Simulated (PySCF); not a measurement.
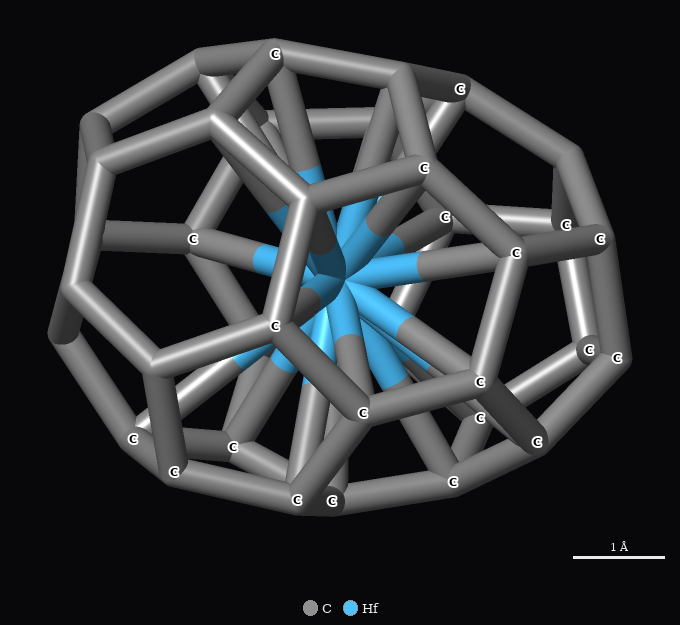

Figure 1. The structure as given in the input (stick view, seen at a tilt). Sticks mark near contacts.

**NMR shielding calculation of C$_{36}$Hf**

The run: NMR shielding calculation of C$_{36}$Hf. Method and program: GIAO KT3/pcSseg-1 Hf:def2-SVP NMR shielding, non-relativistic, gas phase (PySCF 2.14.0).

The geometry comes from this level: GFN2-xTB.

The input:
```
{"job": {"kind": "nmr", "xc": "KT3", "basis": {"default": "pcSseg-1", "Hf": "def2-SVP"}, "pop": false}, "charge": 0, "multiplicity": 1}
C     -0.597282     1.298642    -2.919731
C     -0.686193    -0.085711    -3.254788
C      0.614615    -0.665492    -3.116959
C      1.510743     0.344776    -2.564215
C      0.756944     1.545667    -2.451729
C      0.678928     2.193975    -1.185630
C     -0.735254     2.246073    -0.808859
C     -1.455441     1.527147    -1.806223
C     -2.031241     0.260724    -1.379609
C     -1.556668    -0.725589    -2.308782
C     -0.826223    -1.831173    -1.743389
C      0.548636    -1.767775    -2.221928
C      1.533271    -1.556633    -1.197407
C      2.091886    -0.209290    -1.377037
C      2.254284     0.564711    -0.217060
C      1.589420     1.863998    -0.158568
C      1.201429     2.071377     1.183143
C     -0.133341     2.376227     1.549616
C     -1.113869     2.136041     0.525403
C     -1.952190     1.020350     0.962891
C     -2.254206    -0.027363     0.011698
C     -1.915221    -1.367360     0.450646
C     -1.065997    -2.173950    -0.425875
C      0.031826    -2.668288     0.377087
C      1.307670    -2.046480     0.088666
C      1.729886    -1.342433     1.288011
C      2.183539    -0.013059     1.128106
C      1.673537     0.977236     2.018131
C      0.665936     0.691618     2.970785
C     -0.459803     1.572671     2.673180
C     -1.568007     0.733548     2.316184
C     -1.479874    -1.624215     1.781545
C     -0.265943    -2.433332     1.717946
C      0.787317    -1.654019     2.332188
C      0.178810    -0.625726     3.083693
C     -1.259880    -0.593802     2.704888
Hf     0.010808     0.008862    -0.025659
```

The first line tells a small driver script what to run in PySCF; the rest is the geometry in Å.

Machine: 2 CPU threads, shared host.

Run as:
```bash
OMP_NUM_THREADS=2 python <driver script> task.json out
```

What the program printed:
```
start: PBE on a coarse grid of 165541 points
cycle   1  E = -1414.1848089202  dE =  1.606e+00  |g| = 4.001e+00  |ddm| = 1.242e+01
cycle   2  E = -1373.8385653242  dE =  4.035e+01  |g| = 1.124e+01  |ddm| = 2.102e+01
cycle   3  E = -1414.4068632247  dE = -4.057e+01  |g| = 3.279e+00  |ddm| = 2.063e+01
cycle   4  E = -1408.5562121224  dE =  5.851e+00  |g| = 5.381e+00  |ddm| = 8.783e+00
cycle   5  E = -1416.2000029261  dE = -7.644e+00  |g| = 2.168e+00  |ddm| = 6.673e+00
cycle   6  E = -1416.3817844841  dE = -1.818e-01  |g| = 1.969e+00  |ddm| = 4.534e+00
cycle   7  E = -1417.2253594571  dE = -8.436e-01  |g| = 1.070e+00  |ddm| = 3.049e+00
cycle   8  E = -1417.4017376523  dE = -1.764e-01  |g| = 7.018e-01  |ddm| = 2.206e+00
cycle   9  E = -1417.4575975190  dE = -5.586e-02  |g| = 5.645e-01  |ddm| = 1.436e+00
cycle  10  E = -1417.5371874207  dE = -7.959e-02  |g| = 2.001e-01  |ddm| = 9.183e-01
cycle  11  E = -1417.5430886386  dE = -5.901e-03  |g| = 1.355e-01  |ddm| = 3.915e-01
cycle  12  E = -1417.5466294437  dE = -3.541e-03  |g| = 7.766e-02  |ddm| = 2.434e-01
cycle  13  E = -1417.5482099806  dE = -1.581e-03  |g| = 1.467e-02  |ddm| = 1.076e-01
cycle  14  E = -1417.5482242945  dE = -1.431e-05  |g| = 1.274e-02  |ddm| = 3.553e-02
cycle  15  E = -1417.5482491545  dE = -2.486e-05  |g| = 8.644e-03  |ddm| = 2.489e-02
final grid: 346079 points
cycle  16  E = -1442.5543226331  dE = -6.381e-02  |g| = 2.574e-01  |ddm| = 1.074e+00
cycle  17  E = -1442.3916938583  dE =  1.626e-01  |g| = 8.349e-01  |ddm| = 1.581e+00
cycle  18  E = -1442.5670749725  dE = -1.754e-01  |g| = 1.095e-01  |ddm| = 1.281e+00
cycle  19  E = -1442.5687596142  dE = -1.685e-03  |g| = 7.585e-02  |ddm| = 2.354e-01
cycle  20  E = -1442.5697092209  dE = -9.496e-04  |g| = 5.095e-02  |ddm| = 1.612e-01
cycle  21  E = -1442.5704122590  dE = -7.030e-04  |g| = 1.561e-02  |ddm| = 8.133e-02
cycle  22  E = -1442.5704651127  dE = -5.285e-05  |g| = 8.174e-03  |ddm| = 2.700e-02
cycle  23  E = -1442.5704830643  dE = -1.795e-05  |g| = 3.069e-03  |ddm| = 1.485e-02
cycle  24  E = -1442.5704861213  dE = -3.057e-06  |g| = 2.166e-03  |ddm| = 6.854e-03
cycle  25  E = -1442.5704839370  dE =  2.184e-06  |g| = 9.446e-04  |ddm| = 3.736e-03
cycle  26  E = -1442.5704852126  dE = -1.276e-06  |g| = 9.194e-04  |ddm| = 2.328e-03
cycle  27  E = -1442.5704840778  dE =  1.135e-06  |g| = 3.006e-04  |ddm| = 1.490e-03
cycle  28  E = -1442.5704845681  dE = -4.902e-07  |g| = 1.431e-04  |ddm| = 4.902e-04
cycle  29  E = -1442.5704855843  dE = -1.016e-06  |g| = 7.294e-05  |ddm| = 2.556e-04
converged SCF energy = -1442.5704855843

GIAO shielding tensors (ppm)
atom      isotropic    diamagn.    paramagn.     s11        s22        s33       span
  0 C       12.582     293.806    -281.223   -126.538     45.665    118.621    245.159
  1 C      -74.660     298.290    -372.950   -197.249   -154.222    127.492    324.741
  2 C      -63.154     295.539    -358.693   -192.704   -122.950    126.192    318.896
  3 C       38.217     283.400    -245.183    -79.721     62.490    131.881    211.602
  4 C       47.344     284.309    -236.965    -66.636     59.016    149.652    216.288
  5 C       81.009     277.829    -196.820     39.794     62.156    141.078    101.284
  6 C       56.166     274.857    -218.691     -7.182     31.476    144.204    151.385
  7 C       23.951     274.825    -250.874    -57.462    -18.568    147.883    205.346
  8 C       52.045     272.669    -220.624    -23.791     30.097    149.830    173.622
  9 C       18.196     276.582    -258.386    -82.435     14.398    122.625    205.060
 10 C       46.918     276.854    -229.936    -36.859     24.270    153.343    190.203
 11 C       38.804     278.032    -239.228    -56.767     48.255    124.924    181.691
 12 C       64.759     271.536    -206.777    -13.174     55.459    151.993    165.167
 13 C       53.746     270.439    -216.692    -16.012     26.535    150.716    166.729
 14 C       44.721     269.871    -225.150     -4.779      3.023    135.920    140.698
 15 C       48.062     270.685    -222.623    -14.185     30.788    127.582    141.767
 16 C       44.419     279.795    -235.376    -26.514     41.561    118.208    144.722
 17 C       24.360     279.673    -255.314    -56.708     -4.648    134.434    191.142
 18 C       50.963     271.696    -220.733      1.658      7.535    143.696    142.038
 19 C       67.385     270.705    -203.320     18.918     37.852    145.387    126.468
 20 C       64.884     260.573    -195.689      4.904     34.104    155.642    150.739
 21 C       48.602     269.947    -221.345    -19.510     33.010    132.307    151.817
 22 C       71.093     272.958    -201.865     19.616     66.578    127.085    107.469
 23 C       22.975     275.228    -252.252    -80.654     12.000    137.580    218.234
 24 C       59.987     272.710    -212.723    -11.529     47.369    144.121    155.650
 25 C       55.159     272.172    -217.013    -15.802     30.125    151.154    166.956
 26 C       64.130     270.764    -206.634     -3.234     38.453    157.171    160.406
 27 C       35.172     280.034    -244.862    -25.267      3.881    126.902    152.169
 28 C       -0.852     290.251    -291.102    -86.217    -59.417    143.080    229.297
 29 C        7.575     291.876    -284.302    -54.232    -39.524    116.480    170.712
 30 C       52.616     279.429    -226.812    -22.088     28.590    151.348    173.436
 31 C       29.326     279.823    -250.497    -46.669      5.302    129.344    176.013
 32 C        1.966     289.238    -287.272   -150.524     29.531    126.891    277.415
 33 C       28.035     285.322    -257.287    -80.188     22.762    141.532    221.720
 34 C        3.996     289.919    -285.923   -104.251    -22.127    138.366    242.617
 35 C       29.264     286.647    -257.382    -49.463     -1.532    138.788    188.251
 36 Hf         nan         nan         nan        nan        nan        nan        nan
```

Summary:

```json
{"quantity": "outcome", "value": "converged"}
{"quantity": "total energy", "value": "−1442.570486 hartree"}
{"quantity": "HOMO", "value": "−5.30 eV"}
{"quantity": "LUMO", "value": "−4.65 eV"}
{"quantity": "dipole moment", "value": "1.12 D"}
{"quantity": "wall time", "value": "2.5 min (CPU time 4.8 min)"}
{"quantity": "peak memory", "value": "1.9 GiB"}
```

Notes:

Spin–orbit coupling is left out, which matters for the heavy atoms.

Hardware: 2 threads of Arm Neoverse V1. The machine was shared with other jobs.
